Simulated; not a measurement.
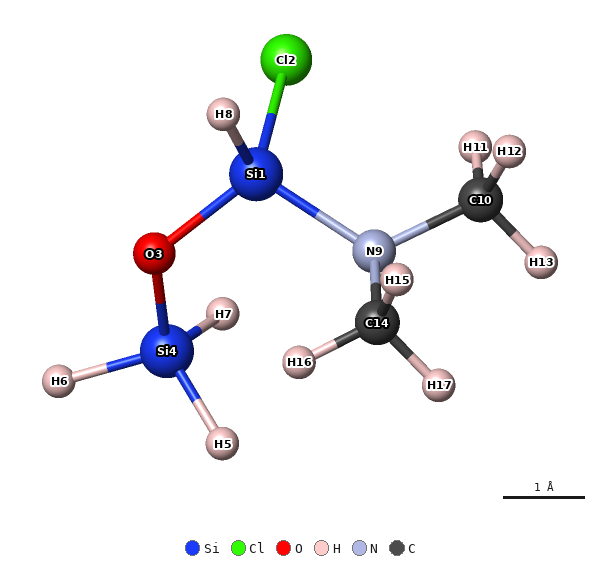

Figure 1. The starting structure (ball-and-stick view, seen at a tilt; atoms are numbered from 1 in the order of the input). Bond lengths as drawn: Cl–Si 2.13 Å, C–H 1.10 to 1.11 Å, C–N 1.50 Å, H–Si 1.44 to 1.45 Å, N–Si 1.77 Å and O–Si 1.66 to 1.71 Å.

C2H10ClNOSi2: molecular dynamics (part 1 of 3)

The run: molecular dynamics of C2H10ClNOSi2. Method and program: RKS B3LYP/STO-3G.

It belongs to a series of runs on one base structure; here: dynamics from the start. Figures and captions count atoms from 1; the log counts them from 0 in places.

Input file
```yaml
crystal:
  periodic: [false, false, false]
  atoms:
    - { symbol: Si, position_ang: [0.091709, -0.14578, -0.160485] }
    - { symbol: Cl, position_ang: [0.207232, -0.086329, 1.965145] }
    - { symbol: O, position_ang: [1.595105, -0.025998, -0.853258] }
    - { symbol: Si, position_ang: [2.69783, -1.330166, -0.812166] }
    - { symbol: H, position_ang: [2.35453, -2.326601, -1.805945] }
    - { symbol: H, position_ang: [3.982251, -0.756978, -1.142712] }
    - { symbol: H, position_ang: [2.760676, -1.957749, 0.49174] }
    - { symbol: H, position_ang: [-0.645361, 1.035851, -0.571809] }
    - { symbol: "N", position_ang: [-0.624047, -1.707422, -0.569497] }
    - { symbol: C, position_ang: [-1.641953, -2.317174, 0.342874] }
    - { symbol: H, position_ang: [-1.317528, -2.187229, 1.389589] }
    - { symbol: H, position_ang: [-2.654656, -1.871943, 0.232593] }
    - { symbol: H, position_ang: [-1.726119, -3.39934, 0.12982] }
    - { symbol: C, position_ang: [-1.036491, -1.842308, -2.005433] }
    - { symbol: H, position_ang: [-1.993713, -1.328417, -2.243252] }
    - { symbol: H, position_ang: [-0.251326, -1.426305, -2.662176] }
    - { symbol: H, position_ang: [-1.160539, -2.91231, -2.256226] }
basis:
  gaussian: { orbitals: STO-3G }
hamiltonian:
  xc: b3lyp
md:
  timestep: 0.25
  n_steps: 150
  ensemble: nve
  temperature: 1000.0
  initial_velocities: maxwell_boltzmann
  seed: 916718
```

Run as:
```bash
dft run input.yaml --threads 1 --pin off --max-ram 2048MiB --backend cpu --events-out ev --progress --plain --runs-dir out
```

Output
```
Engine: dft, aarch64-unknown-linux-gnu
Functional definition: B3LYP
  parameter a0 = 0.2
  parameter ax = 0.72
  parameter ac = 0.81
  exchange = (1 - a0 - ax)*slater_x + ax*b88_x + a0*exact_x
  correlation = (1 - ac)*vwn_rpa_c + ac*lyp_c
798 factors; integrals over basis functions are off by at most 9.3e-6 eV
mean field evaluation 1: about -33658.0582 eV, gradient 3.5e1 eV
mean field evaluation 2: about -33657.1889 eV, gradient 4.3e1 eV
mean field evaluation 4: about -33662.3737 eV, gradient 1.8e0 eV
mean field evaluation 8: about -33662.3202 eV, gradient 2.6e-2 eV
mean field -33662.32019817 eV, -1237.0674501425 hartree, gradient 3.2e-5 eV, S^2 0.000000; 0 other end points of the search recorded, 0 dependent functions left out
the calculation of the forces begins
reference -33662.32043980 eV, -1237.0674590222 hartree; 41, 41 occupied and 16, 16 virtual orbitals, 798 factors
md step     0: t =     0.00 fs  T =  1000.0 K  F+E_penalty+E_count = -33662.32019817 eV  E_kin = 1.938900 eV  conserved = -33660.38129818 eV  (22 SCF iters)
these checks for a lower state are left out or cut short: starts, cluster_reference, orbital_swaps, neighbouring_geometries, increment
798 factors; integrals over basis functions are off by at most 9.3e-6 eV
mean field evaluation 16: about -33662.3732 eV, gradient 1.1e-3 eV
mean field -33662.31009460 eV, -1237.0670788431 hartree, gradient 1.7e-5 eV, S^2 0.000000; 0 other end points of the search recorded, 0 dependent functions left out
the calculation of the forces begins
reference -33662.31033626 eV, -1237.0670877242 hartree; 41, 41 occupied and 16, 16 virtual orbitals, 798 factors
md step     1: t =     0.25 fs  T =   994.8 K  F+E_penalty+E_count = -33662.31009460 eV  E_kin = 1.928863 eV  conserved = -33660.38123203 eV  (26 SCF iters)
[... from here on the SCF iterations and repeated set-up lines of each step are left out, up to the last step ...]
md step     2: t =     0.50 fs  T =   979.8 K  F+E_penalty+E_count = -33662.28076180 eV  E_kin = 1.899684 eV  conserved = -33660.38107785 eV  (26 SCF iters)
md step     3: t =     0.75 fs  T =   956.1 K  F+E_penalty+E_count = -33662.23459347 eV  E_kin = 1.853743 eV  conserved = -33660.38085080 eV  (26 SCF iters)
md step     4: t =     1.00 fs  T =   925.6 K  F+E_penalty+E_count = -33662.17514891 eV  E_kin = 1.794577 eV  conserved = -33660.38057222 eV  (26 SCF iters)
md step     5: t =     1.25 fs  T =   890.5 K  F+E_penalty+E_count = -33662.10681399 eV  E_kin = 1.726546 eV  conserved = -33660.38026761 eV  (20 SCF iters)
md step     6: t =     1.50 fs  T =   853.3 K  F+E_penalty+E_count = -33662.03439579 eV  E_kin = 1.654431 eV  conserved = -33660.37996501 eV  (20 SCF iters)
md step     7: t =     1.75 fs  T =   816.4 K  F+E_penalty+E_count = -33661.96267885 eV  E_kin = 1.582985 eV  conserved = -33660.37969371 eV  (20 SCF iters)
md step     8: t =     2.00 fs  T =   782.1 K  F+E_penalty+E_count = -33661.89597582 eV  E_kin = 1.516500 eV  conserved = -33660.37947596 eV  (21 SCF iters)
md step     9: t =     2.25 fs  T =   752.2 K  F+E_penalty+E_count = -33661.83774336 eV  E_kin = 1.458412 eV  conserved = -33660.37933090 eV  (21 SCF iters)
md step    10: t =     2.50 fs  T =   727.7 K  F+E_penalty+E_count = -33661.79029209 eV  E_kin = 1.411025 eV  conserved = -33660.37926726 eV  (21 SCF iters)
md step    11: t =     2.75 fs  T =   709.4 K  F+E_penalty+E_count = -33661.75464755 eV  E_kin = 1.375364 eV  conserved = -33660.37928312 eV  (20 SCF iters)
md step    12: t =     3.00 fs  T =   696.9 K  F+E_penalty+E_count = -33661.73057092 eV  E_kin = 1.351203 eV  conserved = -33660.37936833 eV  (20 SCF iters)
md step    13: t =     3.25 fs  T =   689.7 K  F+E_penalty+E_count = -33661.71671888 eV  E_kin = 1.337212 eV  conserved = -33660.37950669 eV  (21 SCF iters)
md step    14: t =     3.50 fs  T =   686.6 K  F+E_penalty+E_count = -33661.71089896 eV  E_kin = 1.331222 eV  conserved = -33660.37967690 eV  (20 SCF iters)
md step    15: t =     3.75 fs  T =   686.2 K  F+E_penalty+E_count = -33661.71037799 eV  E_kin = 1.330515 eV  conserved = -33660.37986257 eV  (20 SCF iters)
md step    16: t =     4.00 fs  T =   687.1 K  F+E_penalty+E_count = -33661.71217210 eV  E_kin = 1.332125 eV  conserved = -33660.38004749 eV  (22 SCF iters)
md step    17: t =     4.25 fs  T =   687.5 K  F+E_penalty+E_count = -33661.71330888 eV  E_kin = 1.333090 eV  conserved = -33660.38021866 eV  (22 SCF iters)
md step    18: t =     4.50 fs  T =   686.3 K  F+E_penalty+E_count = -33661.71104043 eV  E_kin = 1.330674 eV  conserved = -33660.38036646 eV  (21 SCF iters)
md step    19: t =     4.75 fs  T =   682.1 K  F+E_penalty+E_count = -33661.70301325 eV  E_kin = 1.322531 eV  conserved = -33660.38048201 eV  (21 SCF iters)
md step    20: t =     5.00 fs  T =   674.0 K  F+E_penalty+E_count = -33661.68741571 eV  E_kin = 1.306858 eV  conserved = -33660.38055757 eV  (23 SCF iters)
md step    21: t =     5.25 fs  T =   661.5 K  F+E_penalty+E_count = -33661.66311188 eV  E_kin = 1.282527 eV  conserved = -33660.38058461 eV  (21 SCF iters)
md step    22: t =     5.50 fs  T =   644.3 K  F+E_penalty+E_count = -33661.62977412 eV  E_kin = 1.249218 eV  conserved = -33660.38055571 eV  (21 SCF iters)
md step    23: t =     5.75 fs  T =   622.8 K  F+E_penalty+E_count = -33661.58800018 eV  E_kin = 1.207536 eV  conserved = -33660.38046383 eV  (22 SCF iters)
md step    24: t =     6.00 fs  T =   597.8 K  F+E_penalty+E_count = -33661.53939984 eV  E_kin = 1.159092 eV  conserved = -33660.38030777 eV  (20 SCF iters)
md step    25: t =     6.25 fs  T =   570.7 K  F+E_penalty+E_count = -33661.48660364 eV  E_kin = 1.106511 eV  conserved = -33660.38009254 eV  (21 SCF iters)
md step    26: t =     6.50 fs  T =   543.3 K  F+E_penalty+E_count = -33661.43315965 eV  E_kin = 1.053326 eV  conserved = -33660.37983342 eV  (21 SCF iters)
md step    27: t =     6.75 fs  T =   517.7 K  F+E_penalty+E_count = -33661.38327666 eV  E_kin = 1.003720 eV  conserved = -33660.37955631 eV  (20 SCF iters)
md step    28: t =     7.00 fs  T =   496.2 K  F+E_penalty+E_count = -33661.34140499 eV  E_kin = 0.962109 eV  conserved = -33660.37929631 eV  (21 SCF iters)
md step    29: t =     7.25 fs  T =   481.0 K  F+E_penalty+E_count = -33661.31168266 eV  E_kin = 0.932590 eV  conserved = -33660.37909287 eV  (21 SCF iters)
md step    30: t =     7.50 fs  T =   473.6 K  F+E_penalty+E_count = -33661.29732350 eV  E_kin = 0.918342 eV  conserved = -33660.37898198 eV  (20 SCF iters)
md step    31: t =     7.75 fs  T =   475.1 K  F+E_penalty+E_count = -33661.30006396 eV  E_kin = 0.921076 eV  conserved = -33660.37898812 eV  (21 SCF iters)
md step    32: t =     8.00 fs  T =   485.2 K  F+E_penalty+E_count = -33661.31979398 eV  E_kin = 0.940677 eV  conserved = -33660.37911702 eV  (21 SCF iters)
md step    33: t =     8.25 fs  T =   502.9 K  F+E_penalty+E_count = -33661.35447269 eV  E_kin = 0.975119 eV  conserved = -33660.37935402 eV  (20 SCF iters)
md step    34: t =     8.50 fs  T =   526.4 K  F+E_penalty+E_count = -33661.40036009 eV  E_kin = 1.020694 eV  conserved = -33660.37966618 eV  (20 SCF iters)
md step    35: t =     8.75 fs  T =   553.2 K  F+E_penalty+E_count = -33661.45252832 eV  E_kin = 1.072513 eV  conserved = -33660.38001492 eV  (19 SCF iters)
md step    36: t =     9.00 fs  T =   580.3 K  F+E_penalty+E_count = -33661.50551415 eV  E_kin = 1.125168 eV  conserved = -33660.38034597 eV  (19 SCF iters)
md step    37: t =     9.25 fs  T =   605.2 K  F+E_penalty+E_count = -33661.55404941 eV  E_kin = 1.173425 eV  conserved = -33660.38062488 eV  (20 SCF iters)
md step    38: t =     9.50 fs  T =   625.5 K  F+E_penalty+E_count = -33661.59365681 eV  E_kin = 1.212833 eV  conserved = -33660.38082380 eV  (20 SCF iters)
md step    39: t =     9.75 fs  T =   639.6 K  F+E_penalty+E_count = -33661.62110001 eV  E_kin = 1.240173 eV  conserved = -33660.38092724 eV  (21 SCF iters)
md step    40: t =    10.00 fs  T =   646.6 K  F+E_penalty+E_count = -33661.63463336 eV  E_kin = 1.253700 eV  conserved = -33660.38093313 eV  (20 SCF iters)
md step    41: t =    10.25 fs  T =   646.4 K  F+E_penalty+E_count = -33661.63405719 eV  E_kin = 1.253209 eV  conserved = -33660.38084825 eV  (21 SCF iters)
md step    42: t =    10.50 fs  T =   639.5 K  F+E_penalty+E_count = -33661.62061678 eV  E_kin = 1.239929 eV  conserved = -33660.38068776 eV  (21 SCF iters)
md step    43: t =    10.75 fs  T =   627.3 K  F+E_penalty+E_count = -33661.59677192 eV  E_kin = 1.216300 eV  conserved = -33660.38047180 eV  (23 SCF iters)
md step    44: t =    11.00 fs  T =   611.5 K  F+E_penalty+E_count = -33661.56587552 eV  E_kin = 1.185650 eV  conserved = -33660.38022576 eV  (21 SCF iters)
md step    45: t =    11.25 fs  T =   594.1 K  F+E_penalty+E_count = -33661.53178197 eV  E_kin = 1.151807 eV  conserved = -33660.37997501 eV  (21 SCF iters)
md step    46: t =    11.50 fs  T =   577.0 K  F+E_penalty+E_count = -33661.49842885 eV  E_kin = 1.118682 eV  conserved = -33660.37974639 eV  (19 SCF iters)
md step    47: t =    11.75 fs  T =   562.1 K  F+E_penalty+E_count = -33661.46941744 eV  E_kin = 1.089855 eV  conserved = -33660.37956277 eV  (19 SCF iters)
md step    48: t =    12.00 fs  T =   550.9 K  F+E_penalty+E_count = -33661.44764857 eV  E_kin = 1.068207 eV  conserved = -33660.37944135 eV  (19 SCF iters)
md step    49: t =    12.25 fs  T =   544.5 K  F+E_penalty+E_count = -33661.43505509 eV  E_kin = 1.055665 eV  conserved = -33660.37938977 eV  (19 SCF iters)
md step    50: t =    12.50 fs  T =   543.1 K  F+E_penalty+E_count = -33661.43247278 eV  E_kin = 1.053066 eV  conserved = -33660.37940647 eV  (19 SCF iters)
md step    51: t =    12.75 fs  T =   546.8 K  F+E_penalty+E_count = -33661.43965823 eV  E_kin = 1.060177 eV  conserved = -33660.37948144 eV  (21 SCF iters)
md step    52: t =    13.00 fs  T =   554.9 K  F+E_penalty+E_count = -33661.45543857 eV  E_kin = 1.075840 eV  conserved = -33660.37959864 eV  (20 SCF iters)
md step    53: t =    13.25 fs  T =   566.4 K  F+E_penalty+E_count = -33661.47795238 eV  E_kin = 1.098211 eV  conserved = -33660.37974106 eV  (21 SCF iters)
md step    54: t =    13.50 fs  T =   580.2 K  F+E_penalty+E_count = -33661.50492209 eV  E_kin = 1.125030 eV  conserved = -33660.37989219 eV  (21 SCF iters)
md step    55: t =    13.75 fs  T =   595.1 K  F+E_penalty+E_count = -33661.53391234 eV  E_kin = 1.153873 eV  conserved = -33660.38003942 eV  (22 SCF iters)
md step    56: t =    14.00 fs  T =   609.8 K  F+E_penalty+E_count = -33661.56253508 eV  E_kin = 1.182361 eV  conserved = -33660.38017415 eV  (22 SCF iters)
md step    57: t =    14.25 fs  T =   623.2 K  F+E_penalty+E_count = -33661.58859059 eV  E_kin = 1.208299 eV  conserved = -33660.38029141 eV  (22 SCF iters)
md step    58: t =    14.50 fs  T =   634.3 K  F+E_penalty+E_count = -33661.61015336 eV  E_kin = 1.229763 eV  conserved = -33660.38039083 eV  (22 SCF iters)
md step    59: t =    14.75 fs  T =   642.2 K  F+E_penalty+E_count = -33661.62561337 eV  E_kin = 1.245144 eV  conserved = -33660.38046980 eV  (22 SCF iters)
md step    60: t =    15.00 fs  T =   646.3 K  F+E_penalty+E_count = -33661.63371506 eV  E_kin = 1.253189 eV  conserved = -33660.38052612 eV  (28 SCF iters)
md step    61: t =    15.25 fs  T =   646.3 K  F+E_penalty+E_count = -33661.63360067 eV  E_kin = 1.253045 eV  conserved = -33660.38055567 eV  (27 SCF iters)
md step    62: t =    15.50 fs  T =   641.8 K  F+E_penalty+E_count = -33661.62487817 eV  E_kin = 1.244325 eV  conserved = -33660.38055273 eV  (27 SCF iters)
md step    63: t =    15.75 fs  T =   632.9 K  F+E_penalty+E_count = -33661.60771014 eV  E_kin = 1.227201 eV  conserved = -33660.38050905 eV  (26 SCF iters)
md step    64: t =    16.00 fs  T =   620.2 K  F+E_penalty+E_count = -33661.58291796 eV  E_kin = 1.202497 eV  conserved = -33660.38042058 eV  (24 SCF iters)
md step    65: t =    16.25 fs  T =   604.3 K  F+E_penalty+E_count = -33661.55205523 eV  E_kin = 1.171771 eV  conserved = -33660.38028418 eV  (26 SCF iters)
md step    66: t =    16.50 fs  T =   586.6 K  F+E_penalty+E_count = -33661.51743142 eV  E_kin = 1.137328 eV  conserved = -33660.38010362 eV  (22 SCF iters)
md step    67: t =    16.75 fs  T =   568.4 K  F+E_penalty+E_count = -33661.48203087 eV  E_kin = 1.102139 eV  conserved = -33660.37989189 eV  (21 SCF iters)
md step    68: t =    17.00 fs  T =   551.7 K  F+E_penalty+E_count = -33661.44929557 eV  E_kin = 1.069624 eV  conserved = -33660.37967121 eV  (22 SCF iters)
md step    69: t =    17.25 fs  T =   538.1 K  F+E_penalty+E_count = -33661.42276432 eV  E_kin = 1.043292 eV  conserved = -33660.37947251 eV  (22 SCF iters)
md step    70: t =    17.50 fs  T =   529.3 K  F+E_penalty+E_count = -33661.40559123 eV  E_kin = 1.026261 eV  conserved = -33660.37932982 eV  (22 SCF iters)
md step    71: t =    17.75 fs  T =   526.5 K  F+E_penalty+E_count = -33661.40001961 eV  E_kin = 1.020746 eV  conserved = -33660.37927393 eV  (21 SCF iters)
md step    72: t =    18.00 fs  T =   530.0 K  F+E_penalty+E_count = -33661.40691547 eV  E_kin = 1.027592 eV  conserved = -33660.37932384 eV  (21 SCF iters)
md step    73: t =    18.25 fs  T =   539.5 K  F+E_penalty+E_count = -33661.42548112 eV  E_kin = 1.046000 eV  conserved = -33660.37948152 eV  (21 SCF iters)
md step    74: t =    18.50 fs  T =   553.7 K  F+E_penalty+E_count = -33661.45323534 eV  E_kin = 1.073506 eV  conserved = -33660.37972897 eV  (20 SCF iters)
md step    75: t =    18.75 fs  T =   570.6 K  F+E_penalty+E_count = -33661.48629267 eV  E_kin = 1.106260 eV  conserved = -33660.38003281 eV  (20 SCF iters)
md step    76: t =    19.00 fs  T =   587.7 K  F+E_penalty+E_count = -33661.51988883 eV  E_kin = 1.139540 eV  conserved = -33660.38034859 eV  (22 SCF iters)
md step    77: t =    19.25 fs  T =   602.6 K  F+E_penalty+E_count = -33661.54905621 eV  E_kin = 1.168424 eV  conserved = -33660.38063246 eV  (22 SCF iters)
md step    78: t =    19.50 fs  T =   613.0 K  F+E_penalty+E_count = -33661.56930836 eV  E_kin = 1.188461 eV  conserved = -33660.38084767 eV  (22 SCF iters)
md step    79: t =    19.75 fs  T =   617.0 K  F+E_penalty+E_count = -33661.57722064 eV  E_kin = 1.196252 eV  conserved = -33660.38096893 eV  (22 SCF iters)
md step    80: t =    20.00 fs  T =   613.7 K  F+E_penalty+E_count = -33661.57082982 eV  E_kin = 1.189845 eV  conserved = -33660.38098491 eV  (22 SCF iters)
md step    81: t =    20.25 fs  T =   602.9 K  F+E_penalty+E_count = -33661.54981919 eV  E_kin = 1.168921 eV  conserved = -33660.38089807 eV  (22 SCF iters)
md step    82: t =    20.50 fs  T =   585.3 K  F+E_penalty+E_count = -33661.51549255 eV  E_kin = 1.134771 eV  conserved = -33660.38072156 eV  (21 SCF iters)
md step    83: t =    20.75 fs  T =   562.2 K  F+E_penalty+E_count = -33661.47056847 eV  E_kin = 1.090090 eV  conserved = -33660.38047816 eV  (22 SCF iters)
md step    84: t =    21.00 fs  T =   535.7 K  F+E_penalty+E_count = -33661.41882663 eV  E_kin = 1.038630 eV  conserved = -33660.38019675 eV  (22 SCF iters)
md step    85: t =    21.25 fs  T =   507.9 K  F+E_penalty+E_count = -33661.36465289 eV  E_kin = 0.984743 eV  conserved = -33660.37990986 eV  (22 SCF iters)
md step    86: t =    21.50 fs  T =   481.1 K  F+E_penalty+E_count = -33661.31253108 eV  E_kin = 0.932881 eV  conserved = -33660.37965018 eV  (22 SCF iters)
```

The B3LYP/STO-3G dynamics run behind this (17 atoms in its input) took 12 min of wall time on one thread of Arm Neoverse V2, with a peak memory of 0.16 GiB. The host was shared with other jobs. The program was a development build.
